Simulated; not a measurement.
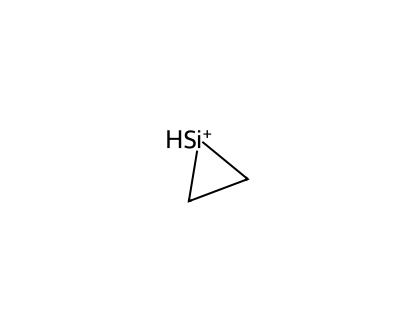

Simulated data, not a measurement (program: the program).

Skeletal drawing of a molecule. Charge +1, singlet.

Q: Write the SMILES.

A: C1C[SiH+]1

Q: Give the formula, hydrogens included.

A: C2H5Si, charge +1.

Q: An optimisation with PBE0-D4/def2-TZVP gave a structure of which point group?

A: C2v.

Cost: the PBE0-D4/def2-TZVP relaxation behind this (8 atoms in its input) took 13 s on 2 threads of Arm Neoverse V1. The host was shared, and the program was a development build.
